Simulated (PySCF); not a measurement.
# Excited-state calculation of C4H3F5O (charge +4)

System: C4H3F5O, charge +4.
Method: TDDFT M06-2X/def2-SVPD, vertical, gas phase, core orbitals frozen in the response (PySCF 2.14.0).

The run did not end well. The geometry comes from this level: GFN2-xTB.

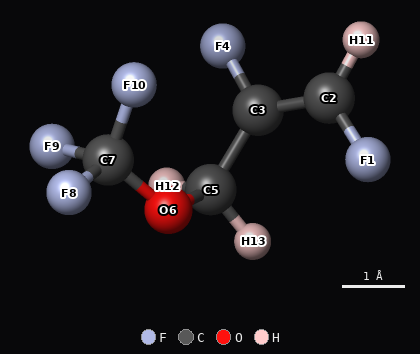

Fig. 1: The input geometry (ball-and-stick view, seen at a tilt; atoms are numbered from 1 in the order of the input). Bond lengths as drawn: C–C 1.33 to 1.50 Å, C–F 1.33 to 1.34 Å, C–H 1.08 to 1.10 Å and C–O 1.32 to 1.44 Å.

Input file
```
{"job": {"kind": "uv", "xc": "M06-2X", "basis": "def2-SVPD", "nstates": 1, "ntriplets": 5, "tda": false, "scf": {"max_cycle": 2}}, "charge": 4, "multiplicity": 1}
F      2.329878    -0.574199     1.193558
C      2.097079     0.145055     0.098813
C      0.993756    -0.033242    -0.615278
F      0.826673     0.706380    -1.725624
C     -0.128632    -0.986416    -0.317097
O     -0.982355    -0.537802     0.750597
C     -1.684429     0.561900     0.530290
F     -2.537429     0.742922     1.528283
F     -2.400646     0.525207    -0.605003
F     -0.938297     1.677522     0.448128
H      2.876657     0.854070    -0.136022
H     -0.719553    -1.147130    -1.225190
H      0.262910    -1.933781     0.056817
```

The first line tells a small driver script what to run in PySCF; the rest is the geometry in Å.

Launched with:
```bash
OMP_NUM_THREADS=1 python <driver script> task.json out
```

Log
```
final grid: 130176 points
cycle   1  E = -723.6492296277  dE =  5.986e+00  |g| = 1.934e+00  |ddm| = 4.747e+00
cycle   2  E = -711.3110125204  dE =  1.234e+01  |g| = 6.377e+00  |ddm| = 9.507e+00
SCF not converged, last energy = -711.3110125204
```

What the run reported

- outcome: not converged
- total energy: −711.311013 hartree
- HOMO: −33.26 eV
- LUMO: −32.81 eV
- hardware: 1 CPU thread, shared host
- wall time: 9.6 s
- peak memory: 0.93 GiB

Some settings of this run were drawn to be unusual or wrong. The run did not converge. At least one of its steps failed, so the values that rest on that step are not results.

Hardware used: one thread of Arm Neoverse V2. The machine was shared with other jobs.
